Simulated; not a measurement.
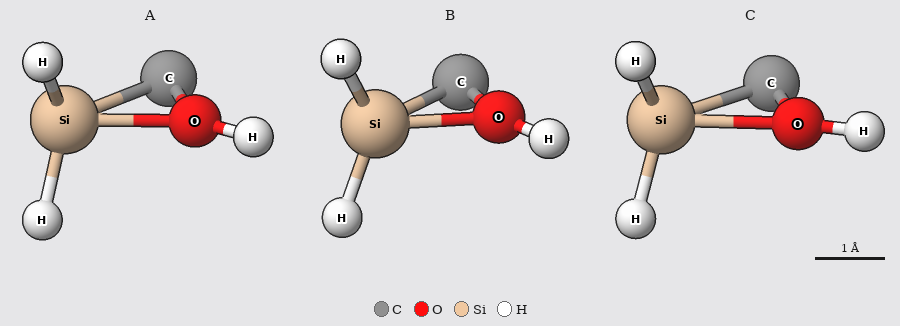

3 geometries from one relaxation of CH₃OSi (charge +1), in shuffled order. The picture is a ball-and-stick view, seen at a tilt.

It is one of the separated reactants of a reaction.

The calculation used RKS PBE-D4/def2-SVP. Settings: force threshold 0.03 eV/Å; at most 250 steps.

Order the frames from highest to lowest energy.

B, A, C. They are steps 0, 2, 8, at +26.1 kcal/mol, +4.14 kcal/mol relative to the last. Over 8 geometry steps the energy falls by 26.1 kcal/mol. The largest force component goes from 6.7 to 0.01 eV/Å. The atom that moves furthest after the best rigid fit is an H atom (0.30 Å). By element the largest moves are H 0.30 Å, Si 0.24 Å, O 0.19 Å, C 0.16 Å. Some distances before and after: O–Si 1.816 → 2.005 Å, C–Si 1.813 → 1.983 Å, C–O 1.252 → 1.336 Å, H–O 0.970 → 1.003 Å. Among the angles between lasting bonds that change: Si–O–H 132.9° → 169.0°, C–O–H 157.3° → 121.5°, O–Si–H 111.6° → 103.0°.

Cost: a run of the calculation behind this (6 atoms in its input) took 25 s of wall time on 2 threads of AMD EPYC. The command was `dft run in.yaml --threads 2 --pin off --events-out ev --progress --plain --max-ram 4352MiB`. The host was shared, so the time is rough. The program was a development build.
